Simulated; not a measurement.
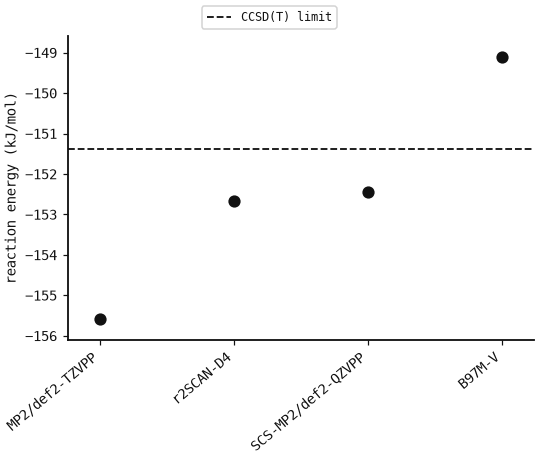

Electronic reaction energy of C₂H₇B (CBC) + CH₅N (CN) → C₂H₈BN (CBNC) + CH₄ (C) (SMILES in brackets) at several levels (functionals in def2-TZVPP unless a basis is named), isolated molecules at PBE0-D4 triple-zeta geometries, minima by their frequencies, no zero-point or thermal terms. The line is frozen-core CCSD(T) at the basis limit (MP2 extrapolated from triple and quadruple zeta, plus CCSD(T) less MP2 in a smaller set). The distance of MP2/def2-TZVPP and SCS-MP2/def2-QZVPP to the limit includes basis error.

What do zero-point energy and temperature add?

Zero-point change 3.3 kJ/mol; at 298.15 K and 1 bar the CCSD(T) limit plus thermal terms gives an enthalpy of reaction of −148.0 and a free energy of −138.1 kJ/mol (harmonic PBE0-D4 modes, ideal gas).

Give the values.

```
             level  kJ/mol  less CCSD(T) limit
    MP2/def2-TZVPP  −155.6                −4.2
         r2SCAN-D4  −152.7                −1.3
SCS-MP2/def2-QZVPP  −152.4                −1.1
            B97M-V  −149.1                 2.3
     CCSD(T) limit  −151.4                 0.0
```

Caveats: one conformer of each flexible molecule.
